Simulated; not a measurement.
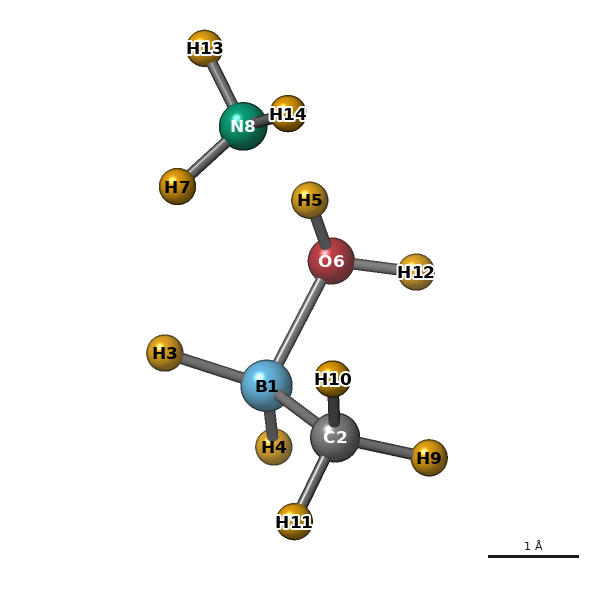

The geometry was computed by an optimisation with PBE0-D4/def2-TZVP.

Which hydrogen bonds does the structure hold? Count O, N, F, S and Cl donors.

| D–H···A | D–H (Å) | H···A (Å) | angle (°) | kind |
| --- | --- | --- | --- | --- |
| O6–H5···N8 | 1.02 | 1.63 | 164 | intermolecular |

Time and hardware: the PBE0-D4/def2-TZVP run behind this (14 atoms in its input) needed 2 min of wall time on 3 threads of Intel Xeon at 2.3 GHz. The host was shared, and the program was a development build.
